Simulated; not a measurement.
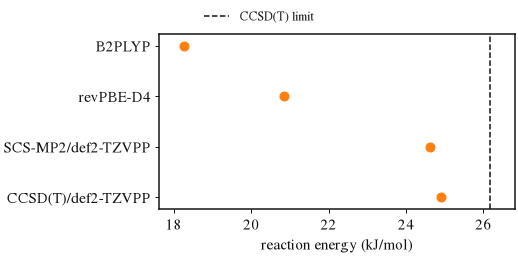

Electronic reaction energy of C₂H₆Cl₂InN (C[N](C)[In]([Cl])[Cl]) + SiH₂O (O[SiH]) [singlet] → CH₄OSi (CO[SiH]) [singlet] + CH₄Cl₂InN (C[NH][In]([Cl])[Cl]) (SMILES in brackets) at several levels (functionals in def2-TZVPP unless a basis is named), isolated molecules at PBE0-D4 triple-zeta geometries, minima by their frequencies, no zero-point or thermal terms. The line is frozen-core CCSD(T) at the basis limit (MP2 extrapolated from triple and quadruple zeta, plus CCSD(T) less MP2 in a smaller set). B2PLYP holds a correlation term that converges slowly with the basis, so part of the distance to the limit is basis error. No dispersion term is added to B2PLYP. The distance of SCS-MP2/def2-TZVPP and CCSD(T)/def2-TZVPP to the limit includes basis error. Core potentials past Kr.

What range do the values span, the line included?

Answer. From 18.3 kJ/mol (B2PLYP) to 26.2 kJ/mol (CCSD(T) limit).

What do zero-point energy and temperature add?

Answer. Zero-point change 1.2 kJ/mol; at 298.15 K and 1 bar the CCSD(T) limit plus thermal terms gives an enthalpy of reaction of 27.1 and a free energy of 23.5 kJ/mol (harmonic PBE0-D4 modes, ideal gas).

Known limits of this run: outer-core shells are correlated without core-valence functions, which makes the correlated values less sure; spin-orbit coupling is left out, and with In it can shift these values; one conformer of each flexible molecule.
